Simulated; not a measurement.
# Be2Al (built on the sites of a database entry of Be2B): a soft mode frozen in, part 2 of 3

Aim: this structure of Be2Al (built on the sites of a database entry of Be2B) is to be tested for unstable modes, and one is followed downhill.

DFT PBEsol, scalar-relativistic, plane waves, PAW.

So far, highest frequency on the path or at a solved wavevector (cm⁻¹): step 2 (the dispersion) 486. Also lowest frequency on the path (cm⁻¹): step 2 -206.

The structure was built from a prototype and need not be the compound's stable phase.

### Step 6. Relaxation from the frozen mode

Starting from the lowest point found, all atoms and the cell are let go, so that strain and other modes of the same symmetry can join in.

input.yaml reads:

```yaml
crystal:
  lattice:
    - [0.0, -2.72517104, -2.72517104]
    - [0.0, 2.72517104, -2.72517104]
    - [5.45034208, 0.0, 0.0]
  atoms:
    - { symbol: Be, position: [-0.0301278872, 0.5484859389, 0.75] }
    - { symbol: Be, position: [0.5301278872, -0.0484859389, 0.25] }
    - { symbol: Be, position: [-0.0301278872, 0.5484859389, 0.25] }
    - { symbol: Be, position: [0.5301278872, -0.0484859389, 0.75] }
    - { symbol: Al, position: [0.4765790044, 0.4623077132, 0.5] }
    - { symbol: Al, position: [0.0234209956, 0.0376922868, 0.0] }
kpoints:
  mp_grid: { grid: [8, 8, 6] }
hamiltonian:
  xc: pbesol
scf:
  occupations: { method: methfessel_paxton, width: 0.15 }
output:
  forces: true
  stress: true
  eigenvalues: true
relax:
  adjacent_minimum: "off"
  f_tol: 0.002
  max_steps: 120
  cell: { stress_tol: 0.03 }
```

On the command line:

```
> dft run input.yaml --threads 4 --pin off --max-ram 7168MiB --backend cpu --events-out ev --progress --plain --runs-dir out
```

Numbers of over 12 decimals in the logs are rounded to 6 here.

Log:

```text
[...]
Crystal: 6 atoms, lattice volume = 80.955 Å³
Basis set: ecut = 420 eV, 1539 PW (Γ), exchange–correlation on 54×54×80 points (8 copies of the dense FFT grid, shifted against one another)
Bands: 13, of which v1, the nominal top of the filled ones, is band 7 counted from 1 (6 counted from 0)
Symmetry: 4 space group operations
[...]
k-points: 136 of 384
[...]
SCF iter   1: F=—  HF=-1407.030428 eV  |F-HF|=—  |Δ(HF+E_count)|=         —  Δρ=2.69e-3  dr2=8.72e-3  ethr=1.77e-3  ⟨swp⟩=6.3  Hψ=12762  notcnv=0
[...]
SCF iter   6: F=-1407.028328 eV  HF=-1407.028328 eV  |F-HF|=5.61e-9  |Δ(HF+E_count)|=   1.03e-8  S|Δr|=    0.00e0  Δρ=2.26e-6  dr2=8.59e-9  ethr=7.14e-10  ⟨swp⟩=7.7  Hψ=9114  notcnv=0
SCF 1 converged in 6 iterations: F = -1407.028328 eV  dr2 = 8.59e-9
[...]
relax step   1: F+E_penalty+E_count = -1407.02832765 eV  Δ(F+E_penalty+E_count) = +0.000e0 eV  max|allowed force component| = 4.425e-1 eV/Å  Δτ_max = 0.0000 Å  P = -0.225 GPa  Ω = 80.955 Å³  (6 SCF iters, dr2 threshold 1.00e-7 eV, accepted)
Crystal: 6 atoms, lattice volume = 79.569 Å³
Basis set: ecut = 420 eV, 1549 PW (Γ), exchange–correlation on 54×54×80 points (8 copies of the dense FFT grid, shifted against one another)
[...]
iter 1 solved again at ethr=1.07e-4 eV; its pass at ethr=3.10e-3 eV (dr2=1.50e-2 eV) is discarded
[...]
SCF iter   5: F=-1407.279569 eV  HF=-1407.279569 eV  |F-HF|=2.67e-9  |Δ(HF+E_count)|=   8.30e-8  S|Δr|=    0.00e0  Δρ=7.41e-6  dr2=7.41e-8  ethr=4.29e-9  ⟨swp⟩=5.3  Hψ=8710  notcnv=0
SCF 2 converged in 5 iterations: F = -1407.279569 eV  dr2 = 7.41e-8
[...]
relax step   2: F+E_penalty+E_count = -1407.27956917 eV  Δ(F+E_penalty+E_count) = -2.512e-1 eV  max|allowed force component| = 5.507e-1 eV/Å  Δτ_max = 0.0867 Å  P = -0.152 GPa  Ω = 79.569 Å³  energy of the carried Pulay correction = +2.740e-4 eV  (5 SCF iters, dr2 threshold 6.00e-7 eV, accepted)
Crystal: 6 atoms, lattice volume = 77.264 Å³
Basis set: ecut = 420 eV, 1521 PW (Γ), exchange–correlation on 54×54×80 points (8 copies of the dense FFT grid, shifted against one another)
[...]
SCF iter   5: F=-1407.688644 eV  HF=-1407.688644 eV  |F-HF|=3.28e-9  |Δ(HF+E_count)|=   1.24e-7  S|Δr|=    0.00e0  Δρ=1.04e-5  dr2=1.25e-7  ethr=4.29e-9  ⟨swp⟩=5.8  Hψ=9201  notcnv=0
SCF 3 converged in 5 iterations: F = -1407.688644 eV  dr2 = 1.25e-7
[...]
relax step   3: F+E_penalty+E_count = -1407.68864386 eV  Δ(F+E_penalty+E_count) = -4.091e-1 eV  max|allowed force component| = 8.052e-1 eV/Å  Δτ_max = 0.1313 Å  P = -0.364 GPa  Ω = 77.264 Å³  energy of the carried Pulay correction = +7.404e-4 eV  (5 SCF iters, dr2 threshold 6.00e-7 eV, accepted)
[... from here on, the SCF cycles and remarks between the steps are left out ...]
relax step   4: F+E_penalty+E_count = -1408.03577514 eV  Δ(F+E_penalty+E_count) = -3.471e-1 eV  max|allowed force component| = 6.001e-1 eV/Å  Δτ_max = 0.1786 Å  P = +0.174 GPa  Ω = 73.351 Å³  energy of the carried Pulay correction = +1.564e-3 eV  (5 SCF iters, dr2 threshold 6.00e-7 eV, accepted)
relax step   5: F+E_penalty+E_count = -1408.08096044 eV  Δ(F+E_penalty+E_count) = -4.519e-2 eV  max|allowed force component| = 1.322e-1 eV/Å  Δτ_max = 0.1385 Å  P = +1.065 GPa  Ω = 71.624 Å³  energy of the carried Pulay correction = +1.941e-3 eV  (5 SCF iters, dr2 threshold 6.00e-7 eV, accepted)
relax step   6: F+E_penalty+E_count = -1408.09134567 eV  Δ(F+E_penalty+E_count) = -1.039e-2 eV  max|allowed force component| = 9.419e-2 eV/Å  Δτ_max = 0.0326 Å  P = -0.587 GPa  Ω = 73.415 Å³  energy of the carried Pulay correction = +1.550e-3 eV  (5 SCF iters, dr2 threshold 6.00e-7 eV, accepted)
relax step   7: F+E_penalty+E_count = -1408.11054807 eV  Δ(F+E_penalty+E_count) = -1.920e-2 eV  max|allowed force component| = 6.008e-2 eV/Å  Δτ_max = 0.0364 Å  P = -0.145 GPa  Ω = 73.249 Å³  energy of the carried Pulay correction = +1.586e-3 eV  (5 SCF iters, dr2 threshold 6.00e-7 eV, accepted)
relax step   8: F+E_penalty+E_count = -1408.14152307 eV  Δ(F+E_penalty+E_count) = -3.098e-2 eV  max|allowed force component| = 9.757e-2 eV/Å  Δτ_max = 0.0345 Å  P = -0.399 GPa  Ω = 73.667 Å³  energy of the carried Pulay correction = +1.496e-3 eV  (5 SCF iters, dr2 threshold 6.00e-7 eV, accepted)
relax step   9: F+E_penalty+E_count = -1408.19986044 eV  Δ(F+E_penalty+E_count) = -5.834e-2 eV  max|allowed force component| = 1.535e-1 eV/Å  Δτ_max = 0.0494 Å  P = -0.625 GPa  Ω = 73.923 Å³  energy of the carried Pulay correction = +1.441e-3 eV  (5 SCF iters, dr2 threshold 6.00e-7 eV, accepted)
relax step  10: F+E_penalty+E_count = -1408.29319706 eV  Δ(F+E_penalty+E_count) = -9.334e-2 eV  max|allowed force component| = 2.055e-1 eV/Å  Δτ_max = 0.0679 Å  P = -1.050 GPa  Ω = 73.916 Å³  energy of the carried Pulay correction = +1.443e-3 eV  (5 SCF iters, dr2 threshold 6.00e-7 eV, accepted)
relax step  11: F+E_penalty+E_count = -1408.39054632 eV  Δ(F+E_penalty+E_count) = -9.735e-2 eV  max|allowed force component| = 2.128e-1 eV/Å  Δτ_max = 0.0789 Å  P = -1.078 GPa  Ω = 73.253 Å³  energy of the carried Pulay correction = +1.585e-3 eV  (5 SCF iters, dr2 threshold 6.00e-7 eV, accepted)
relax step  12: F+E_penalty+E_count = -1408.46857952 eV  Δ(F+E_penalty+E_count) = -7.803e-2 eV  max|allowed force component| = 1.964e-1 eV/Å  Δτ_max = 0.1781 Å  P = +0.092 GPa  Ω = 70.464 Å³  energy of the carried Pulay correction = +2.199e-3 eV  (5 SCF iters, dr2 threshold 6.00e-7 eV, accepted)
relax step  13: F+E_penalty+E_count = -1408.48225329 eV  Δ(F+E_penalty+E_count) = -1.367e-2 eV  max|allowed force component| = 1.832e-1 eV/Å  Δτ_max = 0.0330 Å  P = +0.368 GPa  Ω = 70.700 Å³  energy of the carried Pulay correction = +2.147e-3 eV  (5 SCF iters, dr2 threshold 6.00e-7 eV, accepted)
relax step  14: F+E_penalty+E_count = -1408.49703281 eV  Δ(F+E_penalty+E_count) = -1.478e-2 eV  max|allowed force component| = 2.225e-2 eV/Å  Δτ_max = 0.0173 Å  P = +0.084 GPa  Ω = 70.659 Å³  energy of the carried Pulay correction = +2.156e-3 eV  (5 SCF iters, dr2 threshold 6.00e-7 eV, accepted)
relax step  15: F+E_penalty+E_count = -1408.49718481 eV  Δ(F+E_penalty+E_count) = -1.520e-4 eV  max|allowed force component| = 9.696e-3 eV/Å  Δτ_max = 0.0048 Å  P = +0.062 GPa  Ω = 70.738 Å³  energy of the carried Pulay correction = +2.138e-3 eV  (3 SCF iters, dr2 threshold 8.88e-8 eV, accepted)
relax step  16: F+E_penalty+E_count = -1408.49721870 eV  Δ(F+E_penalty+E_count) = -3.389e-5 eV  max|allowed force component| = 7.809e-4 eV/Å  Δτ_max = 0.0013 Å  P = +0.021 GPa  Ω = 70.754 Å³  energy of the carried Pulay correction = +2.134e-3 eV  (3 SCF iters, dr2 threshold 5.46e-8 eV, accepted)
relax step  17: F+E_penalty+E_count = -1408.50163124 eV  Δ(F+E_penalty+E_count) = -4.413e-3 eV  max|allowed force component| = 1.331e-3 eV/Å  Δτ_max = 0.0000 Å  P = +0.083 GPa  Ω = 70.754 Å³  stress off target by 2.24e-1 GPa  SCF on the basis re-selected at this cell (its energy is not comparable with the rows above)  (5 SCF iters)
relax step  18: F+E_penalty+E_count = -1408.50165766 eV  Δ(F+E_penalty+E_count) = -2.642e-5 eV  max|allowed force component| = 4.891e-3 eV/Å  Δτ_max = 0.0004 Å  P = -0.004 GPa  Ω = 70.804 Å³  energy of the carried Pulay correction = -1.204e-5 eV  (3 SCF iters, dr2 threshold 1.26e-7 eV, accepted)
relax step  19: F+E_penalty+E_count = -1408.50166313 eV  Δ(F+E_penalty+E_count) = -5.479e-6 eV  max|allowed force component| = 1.851e-4 eV/Å  Δτ_max = 0.0005 Å  P = +0.001 GPa  Ω = 70.801 Å³  energy of the carried Pulay correction = -1.123e-5 eV  (4 SCF iters, dr2 threshold 1.50e-9 eV, accepted)
[...]
SCF iter   4: F=-1408.501673 eV  HF=-1408.501673 eV  |F-HF|=0.00e0  |Δ(HF+E_count)|=  8.19e-12  S|Δr|=    0.00e0  Δρ=1.01e-7  dr2=4.48e-12  ethr=1.00e-12  ⟨swp⟩=3.9  Hψ=7664  notcnv=0
SCF 20 converged in 4 iterations: F = -1408.501673 eV  dr2 = 4.48e-12
relax step  20: F+E_penalty+E_count = -1408.50167340 eV  Δ(F+E_penalty+E_count) = -1.027e-5 eV  max|allowed force component| = 1.834e-4 eV/Å  Δτ_max = 0.0000 Å  P = +0.002 GPa  Ω = 70.801 Å³  stress off target by 5.83e-3 GPa  SCF on the basis re-selected at this cell (its energy is not comparable with the rows above)  (4 SCF iters)
[...]
SCF converged after 4 iterations
[...]
Free energy (F): -1408.501673 eV
[...]
Internal energy: -1408.502711 eV  (E = F + TS)
E sigma→0 (E₀):  -1408.501933 eV
Entropy (-TS):   0.001038 eV (0.173 meV/atom)
Fermi energy:    6.685658 eV
[...]
--- Forces (eV/Å), atoms counted from 1 ---
  atom   1  Be    -0.00010721    -0.00009312     0.00011763
  atom   2  Be    -0.00010721     0.00009312    -0.00011763
  atom   3  Be     0.00010721    -0.00009312     0.00011763
  atom   4  Be     0.00010721     0.00009312    -0.00011763
  atom   5  Al     0.00000000    -0.00016190     0.00018340
  atom   6  Al     0.00000000     0.00016190    -0.00018340
  max |Σ_I F_I| component: 2.71e-20 eV/Å
--- Stress (GPa, compression-positive) ---
       -0.000750       0.000000       0.000000
        0.000000       0.003271       0.002735
        0.000000       0.002735       0.002910
  P = ⅓ Tr σ = 0.0018 GPa (0.018 kbar)
--- Band table (eV; the first three rows and the last of 136) ---
  k-point 0: bands = [... 3 lower, 3.2380, 3.9209, 4.0926, 7.6855, 8.1601, 9.4407, 9.6993, 9.7267, ... 2 higher]
  k-point 1: bands = [... 3 lower, 3.1695, 4.1258, 5.4629, 7.1949, 7.8468, 8.4695, 8.6491, 9.7712, ... 2 higher]
  k-point 2: bands = [... 3 lower, 3.7131, 4.7364, 5.8113, 5.8944, 7.0871, 8.0286, 9.0678, 9.4825, ... 2 higher]
  k-point 135: bands = [... 3 lower, 1.9983, 2.1852, 2.1852, 2.7546, 2.7546, 13.3234, 13.3234, 13.7841, ... 2 higher]
--- Relaxed structure (18 steps of the walk, 18 accepted, 2 SCFs on fresh bases) ---
  F+E_penalty+E_count = -1408.50167340 eV   max|allowed force component| = 1.834e-4 eV/Å   (the final SCF, on the basis selected at the relaxed cell)
  cell:  # Å, volume = 70.8007 Å³
    - [0.0, -2.645558, -2.645568]
    - [0.0, 3.111295, -3.111305]
    - [4.300785, 0.0, 0.0]
  atoms:
    - { symbol: Be, position: [8.914689721972735e-7, 0.631689, 0.749905] }
    - { symbol: Be, position: [0.499999, -0.131689, 0.249905] }
    - { symbol: Be, position: [8.914689721972735e-7, 0.631689, 0.250095] }
    - { symbol: Be, position: [0.499999, -0.131689, 0.750095] }
    - { symbol: Al, position: [0.500002, 0.356191, 0.5] }
    - { symbol: Al, position: [-2.3152020004052476e-6, 0.143809, 0] }
```

Wall time 51 s (4 threads of Arm Neoverse V1, shared host); peak memory 0.47 GiB; 3.2 min of CPU time.

Relaxation path:

| step | energy less that of the first step (eV) | largest force component (eV/Å) | pressure (GPa) | volume (Å³) |
| --- | --- | --- | --- | --- |
| 1 | 0.0000 | 0.4425 | -0.22 | 80.95 |
| 2 | -0.2512 | 0.5507 | -0.15 | 79.57 |
| 3 | -0.6603 | 0.8052 | -0.36 | 77.26 |
| 4 | -1.0074 | 0.6001 | 0.17 | 73.35 |
| 5 | -1.0526 | 0.1322 | 1.06 | 71.62 |
| 6 | -1.0630 | 0.0942 | -0.59 | 73.41 |
| 7 | -1.0822 | 0.0601 | -0.14 | 73.25 |
| 8 | -1.1132 | 0.0976 | -0.40 | 73.67 |
| 9 | -1.1715 | 0.1535 | -0.62 | 73.92 |
| 10 | -1.2649 | 0.2055 | -1.05 | 73.92 |
| 11 | -1.3622 | 0.2128 | -1.08 | 73.25 |
| 12 | -1.4403 | 0.1964 | 0.09 | 70.46 |
| 13 | -1.4539 | 0.1832 | 0.37 | 70.70 |
| 14 | -1.4687 | 0.0222 | 0.08 | 70.66 |
| 15 | -1.4689 | 0.0097 | 0.06 | 70.74 |
| 16 | -1.4689 | 0.0008 | 0.02 | 70.75 |
| 17* | -1.4733 | 0.0013 | 0.08 | 70.75 |
| 18 | -1.4733 | 0.0049 | 0.00 | 70.80 |
| 19 | -1.4733 | 0.0002 | 0.00 | 70.80 |
| 20* | -1.4733 | 0.0002 | 0.00 | 70.80 |

Relaxation steps marked * repeat the geometry before them on a plane-wave basis chosen anew for their cell, so energy and pressure can jump there.

The run keeps the 4 symmetry operations that it works with, so distortions that break them were not tested.

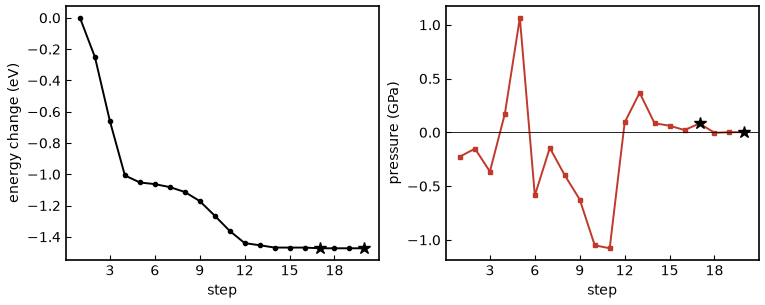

Energy and pressure along the relaxation. Stars mark steps on a basis chosen anew.

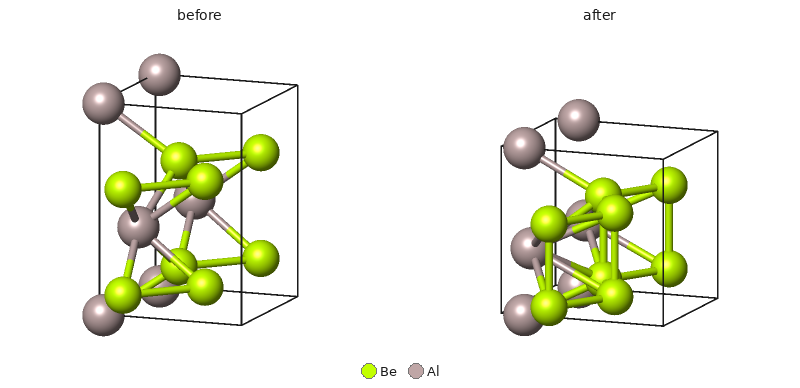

Before and after, at one scale. Bonds to atoms that aren't drawn are left out.

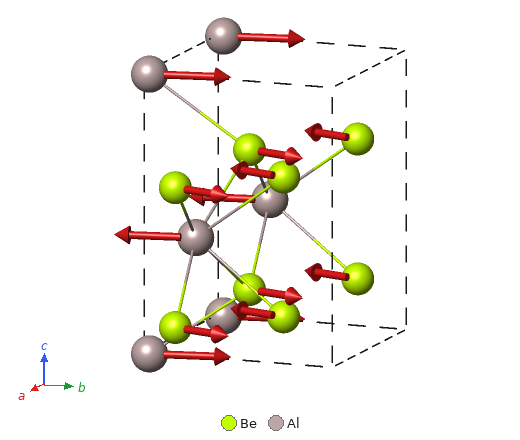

Displacements in the relaxation, exaggerated, measured against the changing cell; the longest in the cell stands for 0.48 Å. Bonds to atoms that aren't drawn are left out. 2×1×1 cells are drawn. Some periodic images of atoms are drawn too.

| cell as run | before | after | change |
| --- | --- | --- | --- |
| a (Å) | 3.854 | 3.741 | -2.9 % |
| b (Å) | 3.854 | 4.400 | +14.2 % |
| c (Å) | 5.450 | 4.301 | -21.1 % |
| volume (Å³/atom) | 13.49 | 11.80 | -12.5 % |

The atoms that moved most (Å, as changes of fractional coordinates times the final cell):

| atom | dx | dy | dz | length |
| --- | --- | --- | --- | --- |
| Al6 | 0.000 | 0.392 | -0.268 | 0.475 |
| Al5 | 0.000 | -0.392 | 0.268 | 0.475 |
| Be1 | 0.000 | 0.179 | -0.339 | 0.383 |
| Be2 | 0.000 | -0.179 | 0.339 | 0.383 |
| Be4 | 0.000 | -0.179 | 0.339 | 0.383 |
| Be3 | 0.000 | 0.179 | -0.339 | 0.383 |

This step gave:

* pressure: 0.001810 GPa
* volume per atom: 11.80 Å³

The distorted start has space group P2_1/m; the relaxation ends in Pmmn.

### Step 7. The new phase in its own primitive cell

The relaxed structure is symmetrised, reduced to its primitive cell and relaxed tightly, as its phonons need.

input.yaml reads:

```yaml
crystal:
  lattice:
    - [3.7413910897, 0.0, 0.0]
    - [0.0, 4.3007847965, 0.0]
    - [0.0, 0.0, 4.4000428685]
  atoms:
    - { symbol: Be, position: [0.5, 0.250094945, 0.1183106001] }
    - { symbol: Be, position: [0.0, 0.750094945, 0.8816893999] }
    - { symbol: Be, position: [0.5, 0.749905055, 0.1183106001] }
    - { symbol: Be, position: [0.0, 0.249905055, 0.8816893999] }
    - { symbol: Al, position: [0.0, 0.5, 0.393808925] }
    - { symbol: Al, position: [0.5, 0.0, 0.606191075] }
kpoints:
  mp_grid: { grid: [8, 8, 8] }
hamiltonian:
  xc: pbesol
scf:
  occupations: { method: methfessel_paxton, width: 0.15 }
output:
  forces: true
  stress: true
  eigenvalues: true
relax:
  adjacent_minimum: "off"
  f_tol: 0.001
  max_steps: 60
  cell: { stress_tol: 0.01 }
```

Log:

```text
[...]
Crystal: 6 atoms, lattice volume = 70.801 Å³
Basis set: ecut = 420 eV, 1377 PW (Γ), exchange–correlation on 54×60×60 points (8 copies of the dense FFT grid, shifted against one another)
Bands: 13, of which v1, the nominal top of the filled ones, is band 7 counted from 1 (6 counted from 0)
Symmetry: 8 space group operations
[...]
k-points: 125 of 512
[...]
cell:  # Å, volume = 71.0808 Å³
    - [3.736861, 0, 0]
    - [0, 4.326818, 0]
    - [0, 0, 4.396191]
  atoms:
    - { symbol: Be, position: [0.500000, 0.250048, 0.119675] }
    - { symbol: Be, position: [0, 0.750048, 0.880325] }
    - { symbol: Be, position: [0.500000, 0.749952, 0.119675] }
    - { symbol: Be, position: [0, 0.249952, 0.880325] }
    - { symbol: Al, position: [0, 0.500000, 0.392466] }
    - { symbol: Al, position: [0.500000, 0, 0.607534] }
[key lines of the parts left out:]
SCF converged after 5 iterations
Free energy (F): -1408.507281 eV
Fermi energy:    6.665417 eV
P = ⅓ Tr σ = 0.0008 GPa (0.008 kbar)
```

Wall time 10 s (4 threads); peak memory 0.43 GiB; 38 s of CPU time.

Relaxation path:

| step | energy less that of the first step (eV) | largest force component (eV/Å) | pressure (GPa) | volume (Å³) |
| --- | --- | --- | --- | --- |
| 1 | 0.0000 | 0.0343 | 0.19 | 70.80 |
| 2 | -0.0019 | 0.0205 | 0.16 | 70.94 |
| 3 | -0.0021 | 0.0033 | 0.03 | 71.06 |
| 4 | -0.0020 | 0.0004 | 0.00 | 71.08 |
| 5* | -0.0021 | 0.0005 | 0.00 | 71.08 |

Relaxation steps marked * repeat the geometry before them on a plane-wave basis chosen anew for their cell, so energy and pressure can jump there.

The run keeps the 8 symmetry operations that it works with, so distortions that break them were not tested.

| conventional cell, symmetrised | before | after | change |
| --- | --- | --- | --- |
| a (Å) | 3.741 | 3.737 | -0.1 % |
| b (Å) | 4.301 | 4.327 | +0.6 % |
| c (Å) | 4.400 | 4.396 | -0.1 % |
| volume (Å³/atom) | 11.80 | 11.85 | +0.4 % |

This step gave:

- pressure: 8.00e-4 GPa
- volume per atom: 11.85 Å³

The largest force component left is 0.45 meV/Å and the pressure is 0.001 GPa, within the tolerances set. The cell now holds 11.85 Å³/atom.

(Part 2 of 3 ends here.)

[Logs are printed without paths, hosts, clocks, repeated set-up lines and the standing remarks that a program may print on its own settings, such as how far it seeks lower states.]

[Hosts, paths, dates, database ids (printed as entryN), source tags and the programs' standing remarks are cut or masked in the printed files.]
